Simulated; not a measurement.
LaBrCl: geometry relaxation (part 1 of 2)

LaBrCl (slab, 3 atoms in the cell), computed with DFT PBE+D3(BJ), scalar-relativistic, plane waves, PAW, spin-polarised.

Figures and captions count atoms from 1; the log counts them from 0 in places.

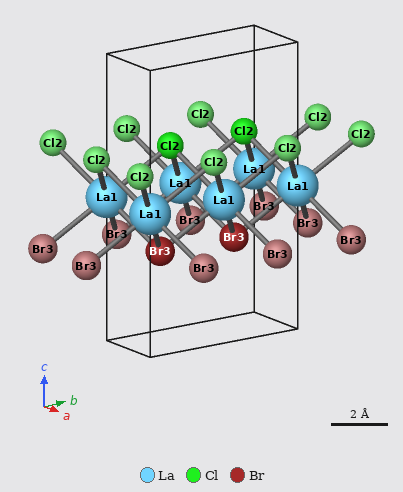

**Figure 1.** The starting structure (ball-and-stick view of the 1 × 2 repeat of the cell, with the vacuum cut short, seen slightly off an axis; neighbours outside the cell are drawn fainter; atoms are numbered from 1 in the order of the input).

Results in brief:

```tsv
quantity	value
outcome	converged
electrons treated	25
free energy	−10119.0498 eV
work function, top face	4.02 eV
work function, bottom face	3.99 eV
Fermi energy	−4.006 eV
gap on the k-point mesh	none (metallic)
net moment of the cell	0.16 μB
integrated absolute moment	0.17 μB
final volume	442.38 Å³
work function (upper face)	4.02 eV
largest force (length of the vector) at the end	0.016 eV/Å
hardware	4 threads of Arm Neoverse V1, 24 GiB of memory available, shared host
wall time	47 s (CPU time 3 min)
peak memory	0.83 GiB
```

The electronic state found may not be the lowest one.

Input:
```yaml
crystal:
  lattice:
    - [4.28789504, 0.0, 0.0]
    - [-2.14394752, 3.7134260334, 0.0]
    - [0.0, 0.0, 32.0]
  atoms:
    - { symbol: La, position: [0.0, 0.0, 0.5], spin: 0.31 }
    - { symbol: Cl, position: [0.3333333333, 0.6666666667, 0.5545592859] }
    - { symbol: Br, position: [0.6666666667, 0.3333333333, 0.4454407141] }
  periodic: [true, true, false]
basis:
  ecutwfc: 420
kpoints:
  mp_grid: { grid: [6, 6, 1] }
hamiltonian:
  xc: pbe
  dispersion: d3bj
scf:
  occupations: { method: gaussian, width: 0.1 }
  lower_state_search: "off"
output:
  forces: true
  stress: true
  eigenvalues: true
  populations: true
magnetization:
  spin_polarized: true
relax:
  adjacent_minimum: "off"
  f_tol: 0.05
  max_steps: 80
  cell: { stress_2d_tol: 0.02 }
```

Command:
```bash
dft run input.yaml --threads 4 --pin off --max-ram 10240MiB --backend cpu --events-out ev --progress --plain --runs-dir out
```

Output:
```
La: projections on atomic orbitals take those of the free atom [Kr 4d10] 4f0 5s2 5p6 5d1 6s2, of charge +0.00 (hamiltonian.pseudopotentials.projection_atoms); the dataset's partial waves leave at most 1.9e-5 of an orbital's norm unspanned inside its sphere
Engine: dft, aarch64-unknown-linux-gnu
Pseudopotentials: kind: paw
Pseudopotential: La, paw, valence charge 11, recommended cutoff 420 eV (normal), La.paw
Pseudopotential: Cl, paw, valence charge 7, recommended cutoff 420 eV (normal), Cl.paw
Pseudopotential: Br, paw, valence charge 7, recommended cutoff 420 eV (normal), Br.paw
Functional definition: PBE
  parameter kappa = 0.804
  parameter beta = 0.06672455060314922
  exchange = pbe_x(kappa = kappa, mu = beta*pi^2/3)
  correlation = pbe_c(beta = beta)
Crystal: 3 atoms, lattice volume = 509.529 Å³
Basis set: ecut = 420 eV, 9917 PW (Γ), exchange–correlation on 60×60×432 points (8 copies of the dense FFT grid, shifted against one another)
Bands: 17, of which v1, the nominal top of the filled ones, is band 13 counted from 1 (12 counted from 0)
Symmetry: 6 space group operations
Space group: P3m1 (ITA 156), of the structure as read, at distance tolerance 8.0e-5 Å
Magnetic group: BNS 156.49 (UNI 1279), of the structure as read, at distance tolerance 8.0e-5 Å
k-points: 7 of 36 (time reversal used)
Non-local potential: La, projectors of the file, l = 0: 3, l = 1: 2, l = 2: 2, l = 3: 3
Non-local potential: Cl, projectors of the file, l = 0: 2, l = 1: 2, l = 2: 2
Non-local potential: Br, projectors of the file, l = 0: 2, l = 1: 2, l = 2: 2
PAW form: soft (Blöchl's): semilocal exchange-correlation on the pseudo side does not see the compensation charge
PAW one-centre angular grid: La, 590 points (default); XC on 64 Gauss nodes
PAW one-centre angular grid: Cl, 110 points (default); XC on 64 Gauss nodes
PAW one-centre angular grid: Br, 110 points (default); XC on 64 Gauss nodes
Initial density: superposition of atomic densities (neutral atoms: chi_scale 0, normalization atom)
Starting moments: Σ|m| = 0.31 μB on 1 of 3 sites
Initial wavefunctions: pseudopotential atomic-orbital guess
Functional: x = pbe(κ = 0.804, μ = 0.2195149727645171), c = pbe(β = 0.06672455060314922)
SCF iter   1: F=—  HF=-10119.088166 eV  |F-HF|=—  |Δ(HF+E_count)|=         —  Δρ=4.62e-3 (↑4.62e-3 ↓4.53e-3)  dr2=9.13e-1  dr2_m=7.12e-3  M=0.206 μB ∫|m|=0.210 μB  β_m=0.30  ethr=3.10e-3  ⟨swp⟩=7.4  Hψ=1503  notcnv=0
preconditioner: auto → LDOS  [metal: Δε(μ)=0.095 eV  Ē_g=5.730 eV  σ=0.100 eV  W_gap=0.45  n_scr=16 (ndim 8)  ℏωp=5.9 eV  f_vac=0.763  D(μ)=4.06/eV (n_scr^D=12)]
spin=Collinear: LDOS preconditioning applied to the charge; magnetization (m = ρ↑ − ρ↓) channel mixes plain (no charge-response kernel on spin).
SCF iter   2: F=—  HF=-10118.910246 eV  |F-HF|=—  |Δ(HF+E_count)|=   1.78e-1  Δρ=2.87e-3 (↑2.87e-3 ↓2.84e-3)  dr2=3.32e-1  dr2_m=3.38e-3  M=0.215 μB ∫|m|=0.218 μB  β_m=0.30  ethr=3.10e-3  ⟨swp⟩=2.9  Hψ=471  notcnv=0
SCF iter   3: F=—  HF=-10118.837381 eV  |F-HF|=—  |Δ(HF+E_count)|=   7.29e-2  Δρ=1.49e-3 (↑1.44e-3 ↓1.49e-3)  dr2=4.03e-2  dr2_m=1.56e-3  M=0.223 μB ∫|m|=0.226 μB  β_m=0.30  ethr=1.33e-3  ⟨swp⟩=3.8  Hψ=494  notcnv=0
SCF iter   4: F=—  HF=-10118.851858 eV  |F-HF|=—  |Δ(HF+E_count)|=   1.45e-2  Δρ=5.58e-4 (↑5.58e-4 ↓5.31e-4)  dr2=3.34e-3  dr2_m=7.87e-4  M=0.234 μB ∫|m|=0.238 μB  β_m=0.30  ethr=1.61e-4  ⟨swp⟩=3.0  Hψ=477  notcnv=0
SCF iter   5: F=—  HF=-10118.855103 eV  |F-HF|=—  |Δ(HF+E_count)|=   3.25e-3  Δρ=4.01e-4 (↑4.01e-4 ↓3.80e-4)  dr2=1.72e-3  dr2_m=3.77e-4  M=0.248 μB ∫|m|=0.252 μB  β_m=1.00  ethr=1.34e-5  ⟨swp⟩=2.4  Hψ=405  notcnv=0
SCF iter   6: F=—  HF=-10118.858826 eV  |F-HF|=—  |Δ(HF+E_count)|=   3.72e-3  Δρ=2.40e-4 (↑2.40e-4 ↓2.14e-4)  dr2=3.62e-4  dr2_m=1.95e-4  M=0.300 μB ∫|m|=0.304 μB  β_m=1.00  ethr=6.88e-6  ⟨swp⟩=2.6  Hψ=435  notcnv=0
SCF iter   7: F=—  HF=-10118.859949 eV  |F-HF|=—  |Δ(HF+E_count)|=   1.12e-3  Δρ=2.47e-4 (↑2.47e-4 ↓2.18e-4)  dr2=7.73e-5  dr2_m=2.44e-4  M=0.356 μB ∫|m|=0.362 μB  β_m=1.00  ethr=1.45e-6  ⟨swp⟩=2.8  Hψ=472  notcnv=0
SCF iter   8: F=—  HF=-10118.860937 eV  |F-HF|=—  |Δ(HF+E_count)|=   9.88e-4  Δρ=2.53e-4 (↑2.53e-4 ↓2.04e-4)  dr2=7.47e-5  dr2_m=2.36e-4  M=0.411 μB ∫|m|=0.419 μB  β_m=1.00  ethr=3.09e-7  ⟨swp⟩=3.1  Hψ=520  notcnv=0
SCF iter   9: F=—  HF=-10118.861968 eV  |F-HF|=—  |Δ(HF+E_count)|=   1.03e-3  Δρ=2.44e-4 (↑2.44e-4 ↓1.77e-4)  dr2=1.03e-4  dr2_m=1.95e-4  M=0.461 μB ∫|m|=0.470 μB  β_m=1.00  ethr=2.99e-7  ⟨swp⟩=3.0  Hψ=554  notcnv=0
SCF iter  10: F=—  HF=-10118.862906 eV  |F-HF|=—  |Δ(HF+E_count)|=   9.38e-4  Δρ=2.88e-4 (↑2.88e-4 ↓1.56e-4)  dr2=4.01e-4  dr2_m=1.70e-4  M=0.505 μB ∫|m|=0.516 μB  β_m=1.00  ethr=2.99e-7  ⟨swp⟩=2.5  Hψ=469  notcnv=0
SCF iter  11: F=—  HF=-10118.863522 eV  |F-HF|=—  |Δ(HF+E_count)|=   6.16e-4  Δρ=1.50e-4 (↑1.42e-4 ↓1.50e-4)  dr2=1.42e-4  dr2_m=6.19e-5  M=0.536 μB ∫|m|=0.548 μB  β_m=1.00  ethr=2.99e-7  ⟨swp⟩=3.3  Hψ=550  notcnv=0
SCF iter  12: F=—  HF=-10118.864015 eV  |F-HF|=—  |Δ(HF+E_count)|=   4.93e-4  Δρ=1.61e-4 (↑1.61e-4 ↓1.15e-4)  dr2=3.87e-5  dr2_m=8.51e-5  M=0.566 μB ∫|m|=0.580 μB  β_m=1.00  ethr=2.99e-7  ⟨swp⟩=2.8  Hψ=517  notcnv=0
SCF iter  13: F=—  HF=-10118.864344 eV  |F-HF|=—  |Δ(HF+E_count)|=   3.30e-4  Δρ=1.32e-4 (↑1.32e-4 ↓8.29e-5)  dr2=5.92e-5  dr2_m=4.67e-5  M=0.590 μB ∫|m|=0.605 μB  β_m=1.00  ethr=1.55e-7  ⟨swp⟩=2.6  Hψ=445  notcnv=0
SCF iter  14: F=—  HF=-10118.864585 eV  |F-HF|=—  |Δ(HF+E_count)|=   2.40e-4  Δρ=1.04e-4 (↑1.04e-4 ↓6.60e-5)  dr2=4.37e-5  dr2_m=2.78e-5  M=0.609 μB ∫|m|=0.625 μB  β_m=0.30  ethr=1.55e-7  ⟨swp⟩=2.8  Hψ=447  notcnv=0
Mixer restart at iter 14: flushing history
spin-set hold released at iteration 14 (site moments contracting): the magnetisation degrees of freedom join the quasi-Newton model from the next iteration; the mixer history was flushed
SCF iter  15: F=—  HF=-10118.864674 eV  |F-HF|=—  |Δ(HF+E_count)|=   8.87e-5  Δρ=9.27e-5 (↑9.27e-5 ↓6.05e-5)  dr2=2.79e-5  dr2_m=2.41e-5  M=0.614 μB ∫|m|=0.630 μB  β_m=0.65  ethr=1.55e-7  ⟨swp⟩=2.6  Hψ=397  notcnv=0
SCF iter  16: F=—  HF=-10118.864888 eV  |F-HF|=—  |Δ(HF+E_count)|=   2.14e-4  Δρ=5.66e-5 (↑5.66e-5 ↓4.46e-5)  dr2=4.15e-6  dr2_m=1.15e-5  M=0.635 μB ∫|m|=0.652 μB  β_m=0.82  ethr=1.11e-7  ⟨swp⟩=2.5  Hψ=434  notcnv=0
SCF iter  17: F=—  HF=-10118.864989 eV  |F-HF|=—  |Δ(HF+E_count)|=   1.02e-4  Δρ=2.67e-5 (↑2.67e-5 ↓2.06e-5)  dr2=1.50e-6  dr2_m=2.32e-6  M=0.654 μB ∫|m|=0.673 μB  β_m=0.89  ethr=1.66e-8  ⟨swp⟩=3.7  Hψ=611  notcnv=0
SCF iter  18: F=—  HF=-10118.865017 eV  |F-HF|=—  |Δ(HF+E_count)|=   2.83e-5  Δρ=1.18e-5 (↑1.18e-5 ↓7.83e-6)  dr2=5.35e-7  dr2_m=3.26e-7  M=0.667 μB ∫|m|=0.687 μB  β_m=0.80  ethr=6.00e-9  ⟨swp⟩=3.8  Hψ=584  notcnv=0
iter 19 did not close the SCF: its close was put off for a magnetic moment that had not settled (scf_convergence_deferred on its scf_iter line)
SCF iter  19: F=-10118.865020 eV  HF=-10118.865020 eV  |F-HF|=6.90e-8  |Δ(HF+E_count)|=   2.33e-6  Δρ=1.59e-6 (↑1.59e-6 ↓9.94e-7)  dr2=2.56e-8  dr2_m=3.72e-9  M=0.671 μB ∫|m|=0.691 μB  β_m=0.88  ethr=4.00e-10  ⟨swp⟩=11.3  Hψ=1965  notcnv=0
iter 20 did not close the SCF: its close was put off for a magnetic moment that had not settled (scf_convergence_deferred on its scf_iter line)
SCF iter  20: F=-10118.865020 eV  HF=-10118.865020 eV  |F-HF|=1.32e-8  |Δ(HF+E_count)|=   6.14e-8  Δρ=7.52e-7 (↑6.40e-7 ↓7.52e-7)  dr2=4.50e-9  dr2_m=1.63e-9  M=0.671 μB ∫|m|=0.691 μB  β_m=0.85  ethr=1.02e-10  ⟨swp⟩=2.6  Hψ=920  notcnv=0
iter 21 did not close the SCF: its close was put off for a magnetic moment that had not settled (scf_convergence_deferred on its scf_iter line)
SCF iter  21: F=-10118.865020 eV  HF=-10118.865020 eV  |F-HF|=2.63e-9  |Δ(HF+E_count)|=   2.40e-8  Δρ=2.87e-7 (↑2.87e-7 ↓2.78e-7)  dr2=3.08e-10  dr2_m=3.16e-10  M=0.671 μB ∫|m|=0.692 μB  β_m=0.90  ethr=1.80e-11  ⟨swp⟩=2.5  Hψ=878  notcnv=0
SCF iter  22: F=-10118.865020 eV  HF=-10118.865020 eV  |F-HF|=4.55e-10  |Δ(HF+E_count)|=   3.12e-9  Δρ=7.56e-8 (↑7.56e-8 ↓5.95e-8)  dr2=7.68e-11  dr2_m=1.26e-11  M=0.672 μB ∫|m|=0.692 μB  ethr=1.23e-12  ⟨swp⟩=1.6  Hψ=877  notcnv=0
SCF 1 converged in 22 iterations: F = -10118.865020 eV  dr2 = 7.68e-11
  greatest PAW one-centre occupation: 0.970 electrons in one spin orbital (limit 2), on the La atom at site 0 (counted from 0), in its partial waves of l = 0
relax step   1: F+E_penalty+E_count = -10118.86501983 eV  Δ(F+E_penalty+E_count) = +0.000e0 eV  max|allowed force component| = 8.192e-1 eV/Å  Δτ_max = 0.0000 Å  P = -2.043 N/m  Ω = 509.529 Å³  fix = [c, alpha, beta]  reactions: c +0.000 N/m  (22 SCF iters, dr2 threshold 1.00e-7 eV, accepted)
Crystal: 3 atoms, lattice volume = 488.596 Å³
Basis set: ecut = 420 eV, 9437 PW (Γ), exchange–correlation on 60×60×432 points (8 copies of the dense FFT grid, shifted against one another)
Initial density: handed on by an earlier stage of this run
Starting moments: Σ|m| = 0.31 μB on 1 of 3 sites; this step starts from the density that it was given
Initial wavefunctions: those handed on with the density
iter 1 solved again at ethr=3.32e-4 eV; its pass at ethr=3.10e-3 eV (dr2=8.29e-2 eV) is discarded
SCF iter   1: F=—  HF=-10118.995604 eV  |F-HF|=—  |Δ(HF+E_count)|=         —  Δρ=1.00e-3 (↑1.00e-3 ↓9.19e-4)  dr2=8.33e-2  dr2_m=8.94e-4  M=0.626 μB ∫|m|=0.646 μB  β_m=0.30  ethr=3.32e-4  ⟨swp⟩=2.1  Hψ=2636  notcnv=0
preconditioner: auto → LDOS  [metal: Δε(μ)=0.030 eV  Ē_g=5.565 eV  σ=0.100 eV  W_gap=0.17  n_scr=16 (ndim 8)  ℏωp=6.1 eV  f_vac=0.773  D(μ)=2.28/eV (n_scr^D=8)]
spin=Collinear: LDOS preconditioning applied to the charge; magnetization (m = ρ↑ − ρ↓) channel mixes plain (no charge-response kernel on spin).
SCF iter   2: F=—  HF=-10118.984712 eV  |F-HF|=—  |Δ(HF+E_count)|=   1.09e-2  Δρ=7.08e-4 (↑7.08e-4 ↓6.47e-4)  dr2=4.58e-2  dr2_m=5.16e-4  M=0.625 μB ∫|m|=0.645 μB  β_m=0.65  ethr=3.32e-4  ⟨swp⟩=1.4  Hψ=255  notcnv=0
SCF iter   3: F=—  HF=-10118.982885 eV  |F-HF|=—  |Δ(HF+E_count)|=   1.83e-3  Δρ=4.44e-4 (↑4.01e-4 ↓4.44e-4)  dr2=7.54e-3  dr2_m=5.90e-5  M=0.618 μB ∫|m|=0.636 μB  β_m=0.82  ethr=1.83e-4  ⟨swp⟩=2.1  Hψ=379  notcnv=0
SCF iter   4: F=—  HF=-10118.983099 eV  |F-HF|=—  |Δ(HF+E_count)|=   2.14e-4  Δρ=2.82e-4 (↑2.82e-4 ↓2.76e-4)  dr2=4.75e-3  dr2_m=1.69e-5  M=0.618 μB ∫|m|=0.635 μB  β_m=0.74  ethr=3.01e-5  ⟨swp⟩=2.5  Hψ=511  notcnv=0
SCF iter   5: F=—  HF=-10118.982434 eV  |F-HF|=—  |Δ(HF+E_count)|=   6.66e-4  Δρ=1.30e-4 (↑1.30e-4 ↓1.30e-4)  dr2=1.42e-3  dr2_m=4.17e-6  M=0.615 μB ∫|m|=0.632 μB  β_m=0.87  ethr=1.90e-5  ⟨swp⟩=2.1  Hψ=338  notcnv=0
SCF iter   6: F=—  HF=-10118.982168 eV  |F-HF|=—  |Δ(HF+E_count)|=   2.66e-4  Δρ=4.50e-5 (↑3.50e-5 ↓4.50e-5)  dr2=1.09e-4  dr2_m=6.89e-7  M=0.613 μB ∫|m|=0.630 μB  β_m=0.84  ethr=5.68e-6  ⟨swp⟩=2.6  Hψ=341  notcnv=0
SCF iter   7: F=—  HF=-10118.982039 eV  |F-HF|=—  |Δ(HF+E_count)|=   1.29e-4  Δρ=1.05e-5 (↑9.89e-6 ↓1.05e-5)  dr2=2.88e-6  dr2_m=2.25e-7  M=0.611 μB ∫|m|=0.628 μB  β_m=0.84  ethr=4.35e-7  ⟨swp⟩=3.1  Hψ=459  notcnv=0
SCF iter   8: F=—  HF=-10118.982041 eV  |F-HF|=—  |Δ(HF+E_count)|=   1.95e-6  Δρ=7.08e-6 (↑7.08e-6 ↓6.35e-6)  dr2=3.88e-7  dr2_m=1.62e-7  M=0.610 μB ∫|m|=0.627 μB  β_m=0.92  ethr=1.15e-8  ⟨swp⟩=3.2  Hψ=501  notcnv=0
iter 9 did not close the SCF: its close was put off for a magnetic moment that had not settled (scf_convergence_deferred on its scf_iter line)
SCF iter   9: F=-10118.982042 eV  HF=-10118.982042 eV  |F-HF|=2.27e-7  |Δ(HF+E_count)|=   1.05e-6  Δρ=4.45e-6 (↑4.45e-6 ↓3.98e-6)  dr2=1.20e-7  dr2_m=6.41e-8  M=0.608 μB ∫|m|=0.625 μB  β_m=0.96  ethr=1.20e-9  ⟨swp⟩=18.8  Hψ=1721  notcnv=0
iter 10 did not close the SCF: its close was put off for a magnetic moment that had not settled (scf_convergence_deferred on its scf_iter line)
SCF iter  10: F=-10118.982042 eV  HF=-10118.982042 eV  |F-HF|=1.87e-8  |Δ(HF+E_count)|=   6.82e-7  Δρ=2.43e-6 (↑2.43e-6 ↓2.13e-6)  dr2=1.19e-7  dr2_m=1.57e-8  M=0.607 μB ∫|m|=0.623 μB  β_m=0.98  ethr=4.82e-10  ⟨swp⟩=4.1  Hψ=1040  notcnv=0
iter 11 did not close the SCF: its close was put off for a magnetic moment that had not settled (scf_convergence_deferred on its scf_iter line)
SCF iter  11: F=-10118.982043 eV  HF=-10118.982043 eV  |F-HF|=9.28e-9  |Δ(HF+E_count)|=   1.71e-7  Δρ=9.26e-7 (↑9.26e-7 ↓5.90e-7)  dr2=9.18e-9  dr2_m=1.14e-9  M=0.605 μB ∫|m|=0.622 μB  β_m=0.87  ethr=4.77e-10  ⟨swp⟩=4.4  Hψ=1114  notcnv=0
SCF iter  12: F=-10118.982043 eV  HF=-10118.982043 eV  |F-HF|=5.24e-9  |Δ(HF+E_count)|=   1.29e-8  Δρ=3.15e-7 (↑3.13e-7 ↓3.15e-7)  dr2=1.47e-9  dr2_m=1.56e-10  M=0.605 μB ∫|m|=0.622 μB  ethr=3.67e-11  ⟨swp⟩=2.7  Hψ=955  notcnv=0
SCF 2 converged in 12 iterations: F = -10118.982043 eV  dr2 = 1.47e-9
[... from here on the iterations of each SCF are left out, up to the last one ...]
relax step   2: F+E_penalty+E_count = -10118.98204253 eV  Δ(F+E_penalty+E_count) = -1.170e-1 eV  max|allowed force component| = 2.054e-1 eV/Å  Δτ_max = 0.0935 Å  P = -1.170 N/m  Ω = 488.596 Å³  energy of the carried Pulay correction = +1.285e-4 eV  fix = [c, alpha, beta]  reactions: c -0.000 N/m  (12 SCF iters, dr2 threshold 3.00e-7 eV, accepted)
Crystal: 3 atoms, lattice volume = 466.951 Å³
Basis set: ecut = 420 eV, 9059 PW (Γ), exchange–correlation on 60×60×432 points (8 copies of the dense FFT grid, shifted against one another)
preconditioner: auto → none  [insulator: Δε(μ)=0.135 eV  Ē_g=5.656 eV  σ=0.100 eV  W_gap=0.66  n_scr=16 (ndim 8)  ℏωp=6.2 eV  f_vac=0.770  D(μ)=1.97/eV (n_scr^D=8)  ε∞_Penn≈2.2]
SCF 3 converged in 13 iterations: F = -10119.024167 eV  dr2 = 1.73e-10
relax step   3: F+E_penalty+E_count = -10119.02416668 eV  Δ(F+E_penalty+E_count) = -4.212e-2 eV  max|allowed force component| = 3.247e-1 eV/Å  Δτ_max = 0.0574 Å  P = -0.699 N/m  Ω = 466.951 Å³  energy of the carried Pulay correction = +2.673e-4 eV  fix = [c, alpha, beta]  reactions: c -0.000 N/m  (13 SCF iters, dr2 threshold 3.00e-7 eV, accepted)
Crystal: 3 atoms, lattice volume = 434.443 Å³
Basis set: ecut = 420 eV, 8591 PW (Γ), exchange–correlation on 60×60×432 points (8 copies of the dense FFT grid, shifted against one another)
preconditioner: auto → LDOS  [metal: Δε(μ)=0.069 eV  Ē_g=5.610 eV  σ=0.100 eV  W_gap=0.35  n_scr=16 (ndim 8)  ℏωp=6.4 eV  f_vac=0.764  D(μ)=2.59/eV (n_scr^D=10)]
spin=Collinear: LDOS preconditioning applied to the charge; magnetization (m = ρ↑ − ρ↓) channel mixes plain (no charge-response kernel on spin).
SCF 4 converged in 12 iterations: F = -10119.047066 eV  dr2 = 2.74e-9
```
